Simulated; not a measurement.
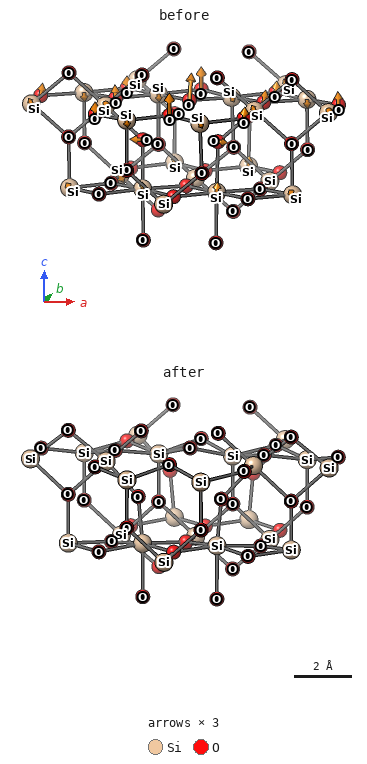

The structure of a slab of composition Si₂₃O₄₈ before (top) and after (bottom) a relaxation, at one scale. The orange arrows give the displacements, 3 times their true length.

The picture is a ball-and-stick view of the atoms within 5.8 Å of the atom that moves most (axes of the cell of the calculation, outlined in the plane, without the vacuum (origin shifted)), seen slightly off an axis.

Method: DFT, PBEsol, PAW, plane waves. Set-up: plane-wave cutoff 420 eV; k-point mesh 2 × 2 × 1; no spin polarisation; atoms relaxed in a fixed cell; force threshold 0.03 eV/Å; at most 80 steps.

Q: What changed between the two?

A: An O atom moves most relative to the layer's centre: 0.34 Å at 24° to the normal (+c side). Largest moves by element: O 0.34 Å, Si 0.22 Å. The cell stays as it was. Among the contacts that change: O–Si 1.821 → 1.682 Å, O–Si 1.803 → 1.698 Å, O–Si 1.807 → 1.910 Å, O–Si 1.702 → 1.803 Å. Among the angles between lasting bonds that change: O–Si–O 179.7° → 157.7°, O–Si–O 178.5° → 157.5°, O–Si–O 176.7° → 157.7°. Over 6 geometry steps the energy falls by 6.445 eV per cell of the calculation. Largest force component: 3.7 eV/Å at the start, 0.027 eV/Å at the end. The run took 20 s on 1 × NVIDIA H100 80GB HBM3 with 2 threads of AMD EPYC 7R13 Processor, peak memory 1.6 GiB.
